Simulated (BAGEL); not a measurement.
# BHSBr (SMILES S[B]Br) at UHF/3-21G (density fitting with qzvpp-jkfit)

Aim: the energy change on altering one bond length of BHSBr at UHF/3-21G (density fitting with qzvpp-jkfit), from 2 runs. 

The results are computed with BAGEL 1.2.2.

24 further runs of the same task are left out: 24 set aside as unsound or not needed.

## 1. The molecule

BHSBr: 4 atoms, total charge 0, spin state doublet. As SMILES, `S[B]Br`. The coordinates come from a PBE0-D4/def2-TZVP relaxation.

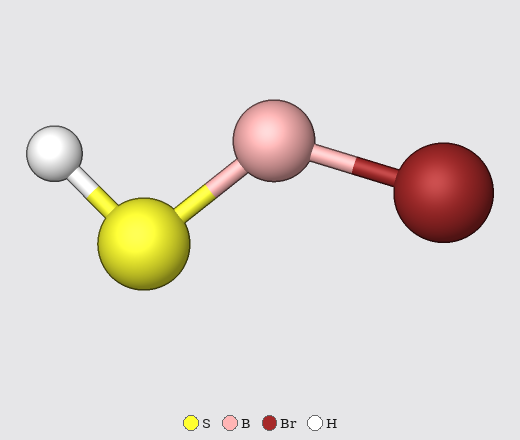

The structure, seen from a chosen angle (sulfur yellow, boron pink, bromine red, hydrogen white).

## 2. A single-point energy at UHF/3-21G (density fitting with qzvpp-jkfit)

hf.json reads:

```json
{ "bagel" : [

{
  "title" : "molecule",
  "basis" : "3-21g",
  "df_basis" : "qzvpp-jkfit",
  "angstrom" : "true",
  "geometry" : [
    { "atom" : "S", "xyz" : [   -0.702000,    0.264600,   -0.808500 ] },
    { "atom" : "B", "xyz" : [    0.466200,   -0.103000,    0.457200 ] },
    { "atom" : "Br", "xyz" : [    0.566600,   -1.738600,    1.383500 ] },
    { "atom" : "H", "xyz" : [   -0.275300,    1.516800,   -1.052500 ] }
  ]
},
{
  "title" : "uhf",
  "nopen" : 1
},
{
  "title" : "print",
  "file" : "orbitals.molden",
  "orbitals" : "true"
}

]}
```

Command:

```bash
$ BAGEL_NUM_THREADS=1 BAGEL hf.json > hf.out
```

The log of the run:

```text
* using 1 threads per process

  ===============================================================
  ===============================================================

  *** Geometry ***

  { "atom" : "S", "xyz" : [     -1.326588,      0.500022,     -1.527844 ] },
  { "atom" : "B", "xyz" : [      0.880990,     -0.194642,      0.863983 ] },
  { "atom" : "Br", "xyz" : [      1.070719,     -3.285478,      2.614436 ] },
  { "atom" : "H", "xyz" : [     -0.520242,      2.866337,     -1.988937 ] },

  Number of auxiliary basis functions:      487

  Since a DF basis is specified, we compute 2- and 3-index integrals:
    o Being stored without compression. Storage requirement is 0.008 GB

  Number of basis functions:       46
  Number of electrons      :       57

    * METHOD: MOLECULE                             0.17

  *** Open-shell HF ***

  === Nuclear Repulsion ===
   176.8932432422

      * DIIS with orbital gradients will be used.

  === UHF iteration (3-21g) ===
      0      -2980.64818946          0.02084954           0.08
      1      -2980.69923021          0.00868133           0.08
      2      -2980.70875774          0.00372875           0.08
      3      -2980.71093121          0.00146031           0.08
      4      -2980.71197553          0.00022685           0.08
      5      -2980.71206613          0.00008782           0.08
      6      -2980.71209170          0.00003260           0.07
      7      -2980.71209906          0.00001518           0.08
      8      -2980.71210162          0.00000543           0.08
      9      -2980.71210195          0.00000216           0.08
     10      -2980.71210199          0.00000082           0.08
     11      -2980.71210200          0.00000027           0.08
     12      -2980.71210200          0.00000019           0.08
     13      -2980.71210200          0.00000012           0.08
     14      -2980.71210201          0.00000006           0.08
     15      -2980.71210201          0.00000002           0.07
     16      -2980.71210201          0.00000001           0.07
     17      -2980.71210201          0.00000001           0.08
    * SCF iteration converged.

    * S^2 (UHF) is 0.7572

    * Permanent dipole moment:
           (   -0.148156,    -0.588147,     0.162907) a.u.

    * METHOD: UHF                                  1.53

    * METHOD: PRINT                                0.01

  ===============================================================
```

Run time: 1.8 s. Hardware: 1 thread of Arm Neoverse V1, shared host.

## 3. The distorted shape

input.json reads:

```json
{ "bagel" : [

{
  "title" : "molecule",
  "basis" : "3-21g",
  "df_basis" : "qzvpp-jkfit",
  "angstrom" : true,
  "geometry" : [
    { "atom" : "S", "xyz" : [      -1.052488,       0.374889,      -1.188241 ] },
    { "atom" : "B", "xyz" : [       0.466200,      -0.103000,       0.457200 ] },
    { "atom" : "Br", "xyz" : [       0.566600,      -1.738600,       1.383500 ] },
    { "atom" : "H", "xyz" : [      -0.625788,       1.627089,      -1.432241 ] }
  ]
},

{
  "title" : "uhf",
  "nopen" : 1
},

{
  "title" : "print",
  "file" : "orbitals.molden",
  "orbitals" : true
}

]}
```

Command:

```bash
$ BAGEL_NUM_THREADS=1 BAGEL input.json > input.out
```

The log of the run:

```text
* using 1 threads per process

  ===============================================================
  ===============================================================

  *** Geometry ***

  { "atom" : "S", "xyz" : [     -1.988914,      0.708438,     -2.245450 ] },
  { "atom" : "B", "xyz" : [      0.880990,     -0.194642,      0.863983 ] },
  { "atom" : "Br", "xyz" : [      1.070719,     -3.285478,      2.614436 ] },
  { "atom" : "H", "xyz" : [     -1.182568,      3.074753,     -2.706543 ] },

  Number of auxiliary basis functions:      487

  Since a DF basis is specified, we compute 2- and 3-index integrals:
    o Being stored without compression. Storage requirement is 0.008 GB

  Number of basis functions:       46
  Number of electrons      :       57

    * METHOD: MOLECULE                             0.17

  *** Open-shell HF ***

  === Nuclear Repulsion ===
   159.0597142037

      * DIIS with orbital gradients will be used.

  === UHF iteration (3-21g) ===
      0      -2980.58968695          0.02496015           0.08
      1      -2980.65113417          0.01348423           0.08
      2      -2980.66815301          0.00658982           0.08
      3      -2980.67352613          0.00165819           0.08
      4      -2980.67573300          0.00046197           0.08
      5      -2980.67592207          0.00018703           0.08
      6      -2980.67596127          0.00005893           0.08
      7      -2980.67597027          0.00002788           0.08
      8      -2980.67597536          0.00002045           0.08
      9      -2980.67597725          0.00002003           0.08
     10      -2980.67597919          0.00001777           0.08
     11      -2980.67598235          0.00000532           0.08
     12      -2980.67598237          0.00000191           0.08
     13      -2980.67598238          0.00000077           0.08
     14      -2980.67598238          0.00000041           0.08
     15      -2980.67598238          0.00000023           0.08
     16      -2980.67598238          0.00000018           0.08
     17      -2980.67598238          0.00000015           0.08
     18      -2980.67598238          0.00000012           0.08
     19      -2980.67598238          0.00000005           0.09
     20      -2980.67598238          0.00000001           0.08
     21      -2980.67598238          0.00000001           0.08
    * SCF iteration converged.

    * S^2 (UHF) is 0.7799

    * Permanent dipole moment:
           (   -0.585585,    -0.251042,    -0.412705) a.u.

    * METHOD: UHF                                  1.87

    * METHOD: PRINT                                0.01

  ===============================================================
```

Run time: 2.2 s. Hardware: 1 thread of Arm Neoverse V1, shared host.

## 4. What came out

Level: UHF/3-21G (density fitting with qzvpp-jkfit).

| quantity | value |
| --- | --- |
| first shape: total energy | -2980.71210 Eh |
| first shape: dipole moment | 1.60 D |
| first shape: ⟨S²⟩ | 0.757 |
| distorted shape: total energy | -2980.67598 Eh |
| distorted shape: dipole moment | 1.93 D |
| distorted shape: ⟨S²⟩ | 0.780 |
| energy change with the S1–B2 bond stretched from 1.761 to 2.290 Å | 0.983 eV |

In words: With the S1–B2 bond stretched from 1.761 to 2.290 Å the energy rises by 0.98 eV (94.8 kJ/mol). The first shape isn't relaxed at this level, so the change isn't measured from a minimum.
